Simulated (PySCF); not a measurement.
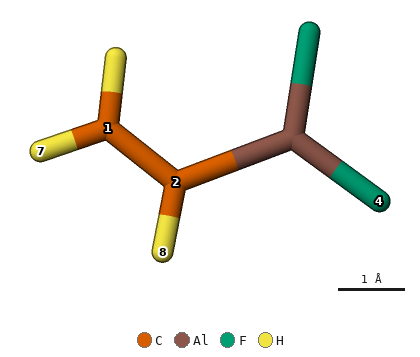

**Figure 1.** The structure (stick view, seen on its broad side; atoms are numbered from 1 in the order of the input). Sticks mark near contacts. Bond lengths as drawn: Al–C 1.92 Å, Al–F 1.64 Å, C–C 1.33 Å and C–H 1.09 Å.

**Single-point calculation of C$_{2}$H$_{3}$AlF$_{2}$**

System: C$_{2}$H$_{3}$AlF$_{2}$, SMILES C=[CH][Al]([F])[F].
Method: SCS-MP2/STO-6G, RHF (PySCF 2.14.0).

The geometry comes from this level: PBE0-D4/def2-TZVP.

Output:
```
PySCF version 2.14.0

[INPUT] num. atoms = 8
[INPUT] num. electrons = 46
[INPUT] charge = 0
[INPUT] spin (= nelec alpha-beta = 2S) = 0
[INPUT] symmetry False subgroup None
[INPUT] Mole.unit = angstrom
[INPUT] Symbol           X                Y                Z      unit          X                Y                Z       unit  Magmom
[INPUT]  1 C      0.445300000000   0.001300000000   1.323800000000 AA    0.841495043269   0.002456643962   2.501619443699 Bohr   0.0
[INPUT]  2 C     -0.228200000000  -0.569400000000   0.322600000000 AA   -0.431235501626  -1.076010055327   0.609625647785 Bohr   0.0
[INPUT]  3 Al    -0.280600000000   0.251400000000  -1.407900000000 AA   -0.530257150553   0.475077147716  -2.660545410775 Bohr   0.0
[INPUT]  4 F     -1.090500000000  -0.401900000000  -2.677800000000 AA   -2.060746338838  -0.759480929463  -5.060308616360 Bohr   0.0
[INPUT]  5 F      0.509600000000   1.669800000000  -1.660300000000 AA    0.963004433078   3.155464682799  -3.137512284615 Bohr   0.0
[INPUT]  6 H      0.981300000000   0.938700000000   1.198400000000 AA    1.854388246036   1.773885913129   2.264647787679 Bohr   0.0
[INPUT]  7 H      0.494600000000  -0.438800000000   2.317600000000 AA    0.934658541210  -0.829211823459   4.379629266292 Bohr   0.0
[INPUT]  8 H     -0.739400000000  -1.508200000000   0.528100000000 AA   -1.397263496503  -2.850084941069   0.997964366383 Bohr   0.0

nuclear repulsion = 202.225490645929
number of shells = 20
number of NR pGTOs = 192
number of NR cGTOs = 32
basis = sto-6g
ecp = {}

******** <class 'pyscf.df.df_jk.DFRHF'> ********
method = DFRHF
initial guess = minao
damping factor = 0
level_shift factor = 0
DIIS = <class 'pyscf.scf.diis.CDIIS'>
diis_start_cycle = 1
diis_space = 8
diis_damp = 0
SCF conv_tol = 1e-09
SCF conv_tol_grad = None
SCF max_cycles = 50
direct_scf = False
Set gradient conv threshold to 3.16228e-05
Initial guess from minao.
******** <class 'pyscf.df.df.DF'> ********
auxbasis = cc-pvqz-jkfit
init E= -516.325158924457
  HOMO = -0.298988425238574  LUMO = 0.072557864009911  gap/eV = 10.11029
cycle= 1 E= -516.143041800092  delta_E= 0.182  |g|= 0.479  |ddm|= 3.44
  HOMO = -0.257388781000948  LUMO = 0.241000796961775  gap/eV = 13.56187
cycle= 2 E= -516.261423445592  delta_E= -0.118  |g|= 0.106  |ddm|= 0.999
  HOMO = -0.315908128844038  LUMO = 0.281161236216827  gap/eV = 16.24708
cycle= 3 E= -516.266726693002  delta_E= -0.0053  |g|= 0.0314  |ddm|= 0.181
  HOMO = -0.315778559093725  LUMO = 0.279061849635998  gap/eV = 16.18643
cycle= 4 E= -516.267474675807  delta_E= -0.000748  |g|= 0.00707  |ddm|= 0.0874
  HOMO = -0.314712575860519  LUMO = 0.279303733156786  gap/eV = 16.16401
cycle= 5 E= -516.267517389846  delta_E= -4.27e-05  |g|= 0.00421  |ddm|= 0.0182
  HOMO = -0.314443783957062  LUMO = 0.279299025053371  gap/eV = 16.15656
cycle= 6 E= -516.267525620352  delta_E= -8.23e-06  |g|= 0.000852  |ddm|= 0.00823
  HOMO = -0.314390407739412  LUMO = 0.279303788311973  gap/eV = 16.15524
cycle= 7 E= -516.267526289691  delta_E= -6.69e-07  |g|= 0.000201  |ddm|= 0.0029
  HOMO = -0.314437795042751  LUMO = 0.279270924587852  gap/eV = 16.15564
cycle= 8 E= -516.26752631117  delta_E= -2.15e-08  |g|= 4.13e-05  |ddm|= 0.000458
  HOMO = -0.314420199631682  LUMO = 0.279281976728295  gap/eV = 16.15546
cycle= 9 E= -516.267526312385  delta_E= -1.22e-09  |g|= 9.56e-06  |ddm|= 0.000109
  HOMO = -0.314422292184223  LUMO = 0.279280503657423  gap/eV = 16.15548
cycle= 10 E= -516.267526312464  delta_E= -7.87e-11  |g|= 1.87e-06  |ddm|= 2.86e-05
  HOMO = -0.314421717860449  LUMO = 0.279280715635783  gap/eV = 16.15547
```

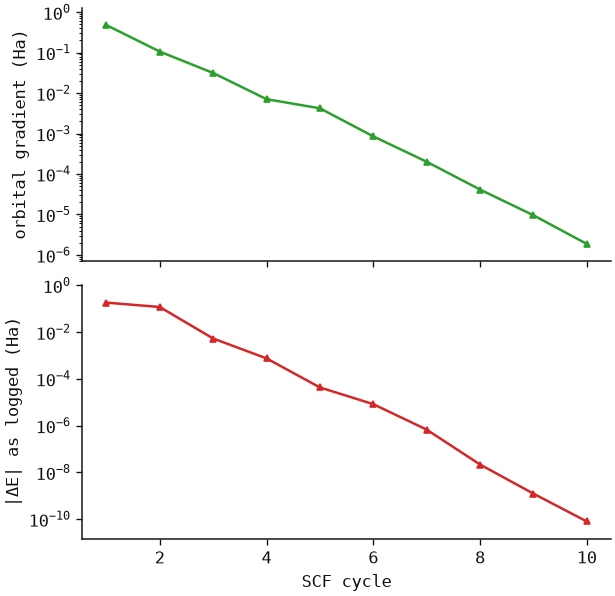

**Figure 2.** Convergence of the self-consistent field: orbital gradient and size of the energy change against the SCF cycle. The residual falls at every step.

```
Extra cycle  E= -516.267526312467  delta_E= -3.07e-12  |g|= 7.4e-07  |ddm|= 3.54e-06
converged SCF energy = -516.267526312467

******** <class 'pyscf.mp.dfmp2.DFRMP2'> ********
nocc = 23, nmo = 32
E(DFRMP2) = -516.452297142328  E_corr = -0.184770829861542
E(SCS-DFRMP2) = -516.461416086622  E_corr = -0.193889774155518
E_corr(same-spin) = -0.0321175634749994
E_corr(oppo-spin) = -0.152653266386543
Final energy -516.4614160866224
```

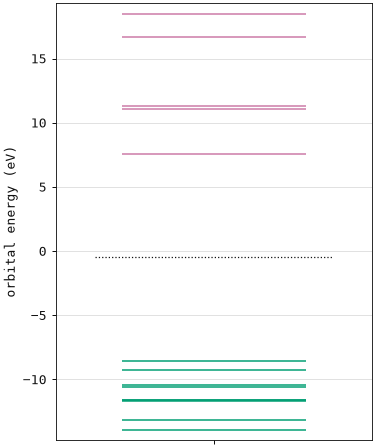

**Figure 3.** Orbital energies near the frontier (SCF reference); the dotted line parts filled from empty levels, and levels within 0.02 eV of each other stand side by side. Highest filled −8.56 eV, lowest empty 7.60 eV, 16.16 eV apart.

This output came from the following input.

Input file (input.py):
```python
from pyscf import gto, scf, mp

mol = gto.M(
    atom=[
    ('C', (0.445300, 0.001300, 1.323800)),
    ('C', (-0.228200, -0.569400, 0.322600)),
    ('Al', (-0.280600, 0.251400, -1.407900)),
    ('F', (-1.090500, -0.401900, -2.677800)),
    ('F', (0.509600, 1.669800, -1.660300)),
    ('H', (0.981300, 0.938700, 1.198400)),
    ('H', (0.494600, -0.438800, 2.317600)),
    ('H', (-0.739400, -1.508200, 0.528100)),
],
    basis='sto-6g',
    verbose=4,
    spin=0,
    max_memory=1860,
)

mf = scf.RHF(mol)
mf = mf.density_fit(auxbasis='cc-pvqz-jkfit')
mf.kernel()

pt = mp.MP2(mf).run()
etot = mf.e_tot + 1.2 * pt.e_corr_os + pt.e_corr_ss / 3
print('Final energy', etot)
```

Run as:
```bash
OMP_NUM_THREADS=1 python input.py
```

Key numbers:

| quantity | value |
| --- | --- |
| outcome | converged |
| total energy | −516.461416 hartree |
| SCF energy | −516.267526 hartree |
| correlation energy | −0.193890 hartree |
| basis functions | 32 |
| HOMO of the SCF reference | −8.56 eV |
| LUMO of the SCF reference | 7.60 eV |
| hardware | 1 thread of Intel Xeon @ 2.70GHz, 189 GiB of memory available, shared host |
| wall time | 1.1 s |
| peak memory | 0.12 GiB |
